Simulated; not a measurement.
# SiNH7O2: nudged elastic band

The run: nudged elastic band of SiNH7O2. Method and program: RKS B3LYP-D4/6-31G*.

One setting was made poor on purpose. It belongs to a series of runs on one base structure; here: band between the two ends. Figures and captions count atoms from 1; the log counts them from 0 in places.

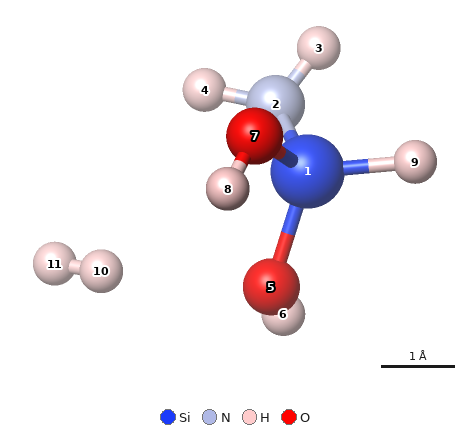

Fig. 1: The input geometry (ball-and-stick view, seen at a tilt; atoms are numbered from 1 in the order of the input).

The input
```yaml
crystal:
  periodic: [false, false, false]
  atoms:
    - { symbol: Si, position_ang: [-0.444873, -0.365614, 0.172998] }
    - { symbol: "N", position_ang: [-0.200818, -0.403179, 1.872128] }
    - { symbol: H, position_ang: [-0.752701, -1.044501, 2.429081] }
    - { symbol: H, position_ang: [-0.014195, 0.452262, 2.383114] }
    - { symbol: O, position_ang: [0.972986, 0.028231, -0.609945] }
    - { symbol: H, position_ang: [1.755386, -0.423251, -0.262816] }
    - { symbol: O, position_ang: [-1.510165, 0.794277, -0.345117] }
    - { symbol: H, position_ang: [-1.201592, 1.312414, -1.102239] }
    - { symbol: H, position_ang: [-0.934445, -1.723385, -0.172686] }
    - { symbol: H, position_ang: [1.97559, 1.880269, 0.85912] }
    - { symbol: H, position_ang: [2.267228, 2.356977, 1.351562] }
basis:
  gaussian: { orbitals: "6-31G*" }
hamiltonian:
  xc: b3lyp
  dispersion: d4
neb:
  order_check: false
  images: 2
  f_tol: 0.05
  max_iterations: 60
  climbing: false
  final_atoms:
    - { symbol: Si, position_ang: [-0.96025135, -0.14840777, -0.46126077] }
    - { symbol: "N", position_ang: [1.43456843, 0.47032404, 2.27775477] }
    - { symbol: H, position_ang: [1.76919743, -0.15278189, 3.01105219] }
    - { symbol: H, position_ang: [2.19371407, 1.11437523, 2.06273458] }
    - { symbol: O, position_ang: [0.45003507, -0.83569229, 0.01958666] }
    - { symbol: H, position_ang: [0.85932737, -0.40778282, 0.82042782] }
    - { symbol: O, position_ang: [-0.79638458, 1.38191503, -1.11423101] }
    - { symbol: H, position_ang: [-0.27605074, 1.41437563, -1.93022305] }
    - { symbol: H, position_ang: [-1.54295507, -1.08354768, -1.46090047] }
    - { symbol: H, position_ang: [-1.90077512, 0.08522686, 0.66975178] }
    - { symbol: H, position_ang: [0.68197548, 1.02649567, 2.6805075] }
  initial_path:
    images:
      - { positions_ang: [[-0.444873, -0.365614, 0.172998], [-0.200818, -0.403179, 1.872128], [-0.752701, -1.044501, 2.429081], [-0.014195, 0.452262, 2.383114], [0.972986, 0.028231, -0.609945], [1.755386, -0.423251, -0.262816], [-1.510165, 0.794277, -0.345117], [-1.201592, 1.312414, -1.102239], [-0.934445, -1.723385, -0.172686], [1.97559, 1.880269, 0.85912], [2.267228, 2.356977, 1.351562]] }
      - { positions_ang: [[-0.14076601, -0.13059774, 0.05944964], [-0.06405156, -0.12597404, 2.07238393], [-0.82700714, -0.53711216, 2.61187809], [0.57488552, 0.36491223, 2.59548285], [1.38850897, 0.0338592, -0.57149871], [1.88292914, -0.74433471, -0.52540616], [-1.05436556, 1.146124, -0.49855702], [-1.58368711, 1.14059094, -0.89912278], [-0.73284684, -1.39705708, -0.37166461], [1.24680903, 1.57166567, 0.64874358], [1.22199257, 1.54242368, 1.45351119]] }
      - { positions_ang: [[-0.3125588, -0.05819567, -0.15196995], [0.48107725, 0.16519364, 2.20759286], [0.01362567, -0.23987245, 2.80586849], [1.31085521, 0.58561664, 2.48868971], [1.21419199, -0.25411523, -0.36165482], [1.58424293, -0.73917865, -0.16432489], [-0.81643876, 1.34200335, -0.75492836], [-1.27517336, 1.17457815, -1.17511746], [-0.93568353, -1.18377797, -0.80106943], [-0.04531267, 0.9733183, 0.58562084], [0.69357506, 1.09892991, 1.89649303]] }
      - { positions_ang: [[-0.96025135, -0.14840777, -0.46126077], [1.43456843, 0.47032404, 2.27775477], [1.76919743, -0.15278189, 3.01105219], [2.19371407, 1.11437523, 2.06273458], [0.45003507, -0.83569229, 0.01958666], [0.85932737, -0.40778282, 0.82042782], [-0.79638458, 1.38191503, -1.11423101], [-0.27605074, 1.41437563, -1.93022305], [-1.54295507, -1.08354768, -1.46090047], [-1.90077512, 0.08522686, 0.66975178], [0.68197548, 1.02649567, 2.6805075]] }
```

Run on 1 thread of Arm Neoverse V1, 24 GiB of memory available, shared host.

Launched with:
```bash
dft run input.yaml --threads 1 --pin off --max-ram 2048MiB --backend cpu --events-out ev --progress --plain --runs-dir out
```

The program's output
```
Engine: dft, aarch64-unknown-linux-gnu
Functional definition: B3LYP
  parameter a0 = 0.2
  parameter ax = 0.72
  parameter ac = 0.81
  exchange = (1 - a0 - ax)*slater_x + ax*b88_x + a0*exact_x
  correlation = (1 - ac)*vwn_rpa_c + ac*lyp_c
851 factors; integrals over basis functions are off by at most 8.0e-4 eV
mean field evaluation 1: about -13565.8534 eV, gradient 8.3e1 eV
mean field evaluation 2: about -13550.1338 eV, gradient 1.2e2 eV
mean field evaluation 4: about -13577.9871 eV, gradient 4.0e0 eV
mean field evaluation 8: about -13578.0302 eV, gradient 2.1e-2 eV
mean field -13578.03019263 eV, -498.9834060597 hartree, gradient 5.0e-5 eV, S^2 0.000000; 0 other end points of the search recorded, 0 dependent functions left out
the calculation of the forces begins
reference -13578.03043598 eV, -498.9834150028 hartree; 22, 22 occupied and 56, 56 virtual orbitals, 851 factors
851 factors; integrals over basis functions are off by at most 4.7e-4 eV
mean field evaluation 16: about -13549.6461 eV, gradient 1.2e2 eV
mean field -13578.02454750 eV, -498.9831986052 hartree, gradient 8.4e-6 eV, S^2 0.000000; 0 other end points of the search recorded, 0 dependent functions left out
[... from here on the field's lines of each further geometry are left out, up to the last ...]
NEB iter   1: max|band force component| = 4.377e1 eV/Å  barrier→ = 22.6184 eV  barrier← = 22.5670 eV  Δτ_max = 0.2000 Å  (101 SCF iters)
NEB iter   2: max|band force component| = 1.690e1 eV/Å  barrier→ = 12.1430 eV  barrier← = 12.0916 eV  Δτ_max = 0.2000 Å  (64 SCF iters)
NEB iter   3: max|band force component| = 8.877e0 eV/Å  barrier→ = 7.3446 eV  barrier← = 7.2932 eV  Δτ_max = 0.2000 Å  (55 SCF iters)
NEB iter   4: max|band force component| = 3.732e0 eV/Å  barrier→ = 3.5953 eV  barrier← = 3.5439 eV  Δτ_max = 0.2000 Å  (57 SCF iters)
NEB iter   5: max|band force component| = 2.293e0 eV/Å  barrier→ = 1.8211 eV  barrier← = 1.7697 eV  Δτ_max = 0.2000 Å  (55 SCF iters)
NEB iter   6: max|band force component| = 2.108e0 eV/Å  barrier→ = 0.9525 eV  barrier← = 0.9011 eV  Δτ_max = 0.2000 Å  (53 SCF iters)
NEB iter   7: max|band force component| = 2.605e0 eV/Å  barrier→ = 1.6075 eV  barrier← = 1.5561 eV  Δτ_max = 0.1015 Å  (54 SCF iters)
NEB iter   8: max|band force component| = 2.012e0 eV/Å  barrier→ = 0.9983 eV  barrier← = 0.9469 eV  Δτ_max = 0.1011 Å  (54 SCF iters)
NEB iter   9: max|band force component| = 1.317e0 eV/Å  barrier→ = 0.7907 eV  barrier← = 0.7393 eV  Δτ_max = 0.1010 Å  (54 SCF iters)
NEB iter  10: max|band force component| = 5.851e-1 eV/Å  barrier→ = 0.6892 eV  barrier← = 0.6378 eV  Δτ_max = 0.1945 Å  (53 SCF iters)
NEB iter  11: max|band force component| = 4.225e-1 eV/Å  barrier→ = 0.5347 eV  barrier← = 0.4832 eV  Δτ_max = 0.2000 Å  (53 SCF iters)
NEB iter  12: max|band force component| = 4.558e-1 eV/Å  barrier→ = 0.4183 eV  barrier← = 0.3669 eV  Δτ_max = 0.1001 Å  (53 SCF iters)
NEB iter  13: max|band force component| = 6.330e-1 eV/Å  barrier→ = 0.3735 eV  barrier← = 0.3221 eV  Δτ_max = 0.0501 Å  (53 SCF iters)
NEB iter  14: max|band force component| = 4.871e-1 eV/Å  barrier→ = 0.3598 eV  barrier← = 0.3084 eV  Δτ_max = 0.0500 Å  (55 SCF iters)
NEB iter  15: max|band force component| = 1.911e-1 eV/Å  barrier→ = 0.3429 eV  barrier← = 0.2915 eV  Δτ_max = 0.0731 Å  (52 SCF iters)
NEB iter  16: max|band force component| = 1.290e-1 eV/Å  barrier→ = 0.3334 eV  barrier← = 0.2819 eV  Δτ_max = 0.0668 Å  (52 SCF iters)
NEB iter  17: max|band force component| = 1.178e-1 eV/Å  barrier→ = 0.3205 eV  barrier← = 0.2691 eV  Δτ_max = 0.0999 Å  (51 SCF iters)
NEB iter  18: max|band force component| = 1.344e-1 eV/Å  barrier→ = 0.3150 eV  barrier← = 0.2635 eV  Δτ_max = 0.0500 Å  (56 SCF iters)
NEB iter  19: max|band force component| = 1.280e-1 eV/Å  barrier→ = 0.3072 eV  barrier← = 0.2558 eV  Δτ_max = 0.0500 Å  (53 SCF iters)
NEB iter  20: max|band force component| = 1.072e-1 eV/Å  barrier→ = 0.3088 eV  barrier← = 0.2573 eV  Δτ_max = 0.0498 Å  (55 SCF iters)
NEB iter  21: max|band force component| = 1.334e-1 eV/Å  barrier→ = 0.3079 eV  barrier← = 0.2564 eV  Δτ_max = 0.0249 Å  (57 SCF iters)
NEB iter  22: max|band force component| = 1.130e-1 eV/Å  barrier→ = 0.3049 eV  barrier← = 0.2535 eV  Δτ_max = 0.0250 Å  (54 SCF iters)
NEB iter  23: max|band force component| = 7.390e-2 eV/Å  barrier→ = 0.3013 eV  barrier← = 0.2499 eV  Δτ_max = 0.0250 Å  (56 SCF iters)
the calculation of the forces begins
reference -13577.75756198 eV, -498.9733870683 hartree; 22, 22 occupied and 56, 56 virtual orbitals, 851 factors
851 factors; integrals over basis functions are off by at most 5.0e-4 eV
mean field -13577.75931552 eV, -498.9734515096 hartree, gradient 2.3e-5 eV, S^2 0.000000; 1 other end points of the search recorded, 0 dependent functions left out
the calculation of the forces begins
reference -13577.75955043 eV, -498.9734601422 hartree; 22, 22 occupied and 56, 56 virtual orbitals, 851 factors
NEB iter  24: max|band force component| = 4.264e-2 eV/Å  barrier→ = 0.2987 eV  barrier← = 0.2472 eV  Δτ_max = 0.0000 Å  (104 SCF iters)
```

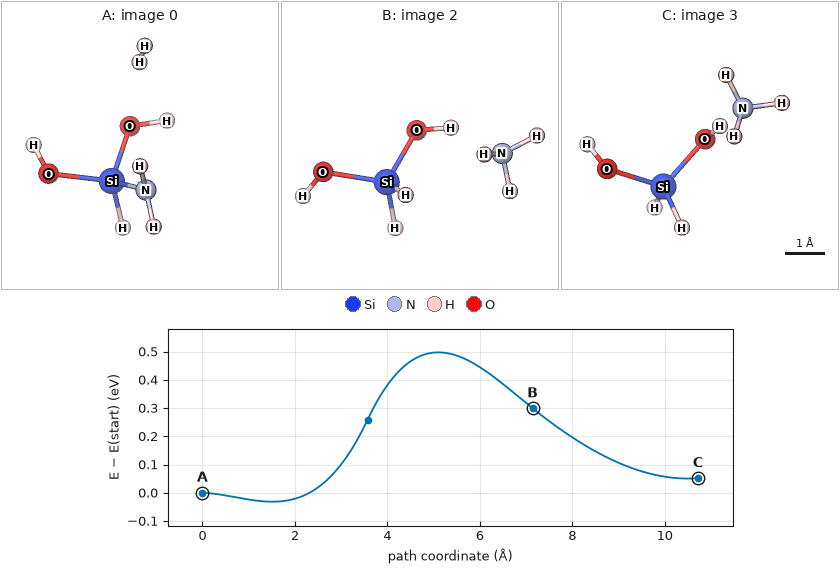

Fig. 2: Images of the last band (counted from 0; ball-and-stick, seen at a tilt) above the energy along the path; the line is a cubic interpolation that uses the forces. The highest image is number 2, 0.299 eV above the start and 0.247 eV above the end; the end lies 0.051 eV above the start. The path is 10.72 Å long. The band converged in 24 iterations.

```
Total energy: -13578.01882423 eV, -498.9829882789 hartree
Atom 0 at    -0.441513     0.303233    -0.435718 Å, force    -0.011561     0.031440    -0.036107 eV/Å
Atom 1 at     1.127653     0.079294     2.405493 Å, force     0.046990     0.025646     0.042168 eV/Å
Atom 2 at     0.348153    -0.528435     2.655701 Å, force     0.039316     0.003029     0.024073 eV/Å
Atom 3 at     1.854004    -0.070088     3.102047 Å, force     0.045597    -0.009193     0.049164 eV/Å
Atom 4 at     1.157652    -0.065715    -0.394320 Å, force    -0.054742     0.005480    -0.002272 eV/Å
Atom 5 at     1.463489    -0.084938     0.544647 Å, force    -0.045302     0.032500     0.073573 eV/Å
Atom 6 at    -0.801084     1.201120    -1.783896 Å, force    -0.042100    -0.004770    -0.020442 eV/Å
Atom 7 at    -1.475769     0.806031    -2.350456 Å, force     0.036248    -0.002346    -0.087096 eV/Å
Atom 8 at    -1.304279    -0.920609    -0.462497 Å, force    -0.036493     0.033507    -0.011856 eV/Å
Atom 9 at    -0.803195     1.110801     0.772273 Å, force    -0.031163    -0.056940    -0.046448 eV/Å
Atom 10 at     0.787290     1.033805     2.521927 Å, force     0.053210    -0.058353     0.015243 eV/Å
Dipole moment:    -0.234484    -0.149624     0.786123 e Å
this run last wrote the band of iteration 24 to [file]
```

The last band as extended XYZ (Å, eV, eV/Å)
```
11
Properties=species:S:1:pos:R:3:forces:R:3 image=0 energy=-13578.31726
Si   -0.4449   -0.3656    0.1730    0.0013   0.0013  -0.0033
N    -0.2008   -0.4032    1.8721   -0.0023   0.0012   0.0055
H    -0.7527   -1.0445    2.4291    0.0021   0.0009  -0.0064
H    -0.0142    0.4523    2.3831    0.0002  -0.0019  -0.0027
O     0.9730    0.0282   -0.6099    0.0051  -0.0114   0.0084
H     1.7554   -0.4233   -0.2628   -0.0107   0.0058  -0.0050
O    -1.5102    0.7943   -0.3451    0.0039   0.0003  -0.0036
H    -1.2016    1.3124   -1.1022   -0.0029  -0.0027   0.0047
H    -0.9344   -1.7234   -0.1727    0.0038   0.0057   0.0018
H     1.9756    1.8803    0.8591    0.0104   0.0242   0.0258
H     2.2672    2.3570    1.3516   -0.0109  -0.0235  -0.0251
11
Properties=species:S:1:pos:R:3:forces:R:3 image=1 energy=-13578.05864
Si   -0.1257   -0.2669    0.0510    0.0603  -0.1376   0.0835
N     0.3719   -0.3630    1.7037   -0.1480  -0.0518  -0.1090
H    -0.3064   -0.3784    2.4554   -0.0931  -0.0044  -0.0495
H     1.2366    0.0545    2.0332   -0.1186   0.0628  -0.1797
O     1.2238   -0.7312   -0.7931    0.0566  -0.0559  -0.0969
H     1.7963   -1.2669   -0.2264    0.0779  -0.1443  -0.1150
O    -0.5889    1.1963   -0.5953    0.0175   0.0094   0.2247
H    -1.0636    1.1299   -1.4390    0.0715   0.0258   0.1437
H    -1.3036   -1.1615   -0.0930    0.0598  -0.1053   0.0359
H     0.1192    2.3466    1.4374    0.1112   0.1727   0.1235
H     0.5527    2.3053    2.0413   -0.0950   0.2286  -0.0613
11
Properties=species:S:1:pos:R:3:forces:R:3 image=2 energy=-13578.01859
Si   -0.4415    0.3032   -0.4357   -0.0116   0.0314  -0.0361
N     1.1277    0.0793    2.4055    0.0470   0.0256   0.0422
H     0.3482   -0.5284    2.6557    0.0393   0.0030   0.0241
H     1.8540   -0.0701    3.1020    0.0456  -0.0092   0.0492
O     1.1577   -0.0657   -0.3943   -0.0547   0.0055  -0.0023
H     1.4635   -0.0849    0.5446   -0.0453   0.0325   0.0736
O    -0.8011    1.2011   -1.7839   -0.0421  -0.0048  -0.0204
H    -1.4758    0.8060   -2.3505    0.0362  -0.0023  -0.0871
H    -1.3043   -0.9206   -0.4625   -0.0365   0.0335  -0.0119
H    -0.8032    1.1108    0.7723   -0.0312  -0.0569  -0.0464
H     0.7873    1.0338    2.5219    0.0532  -0.0584   0.0152
11
Properties=species:S:1:pos:R:3:forces:R:3 image=3 energy=-13578.26583
Si   -0.9603   -0.1484   -0.4613    0.0083   0.0131  -0.0161
N     1.4346    0.4703    2.2778    0.0123   0.0010   0.0137
H     1.7692   -0.1528    3.0111   -0.0056   0.0090  -0.0116
H     2.1937    1.1144    2.0627   -0.0011  -0.0027   0.0016
O     0.4500   -0.8357    0.0196   -0.0037   0.0134   0.0103
H     0.8593   -0.4078    0.8204   -0.0141  -0.0102  -0.0130
O    -0.7964    1.3819   -1.1142    0.0099  -0.0267   0.0015
H    -0.2761    1.4144   -1.9302   -0.0123   0.0008   0.0137
H    -1.5430   -1.0835   -1.4609    0.0043   0.0059   0.0072
H    -1.9008    0.0852    0.6698    0.0021   0.0004  -0.0040
H     0.6820    1.0265    2.6805   -0.0001  -0.0040  -0.0032
```

Results in brief

```csv
quantity,value
outcome,converged
"highest image above the start",0.299 eV
"highest image above the end",0.247 eV
wall time,2.8 min
peak memory,0.15 GiB
```

Notes

A deliberately poor setting: few images. Whether the highest image is a saddle point, and of what order, was not checked.
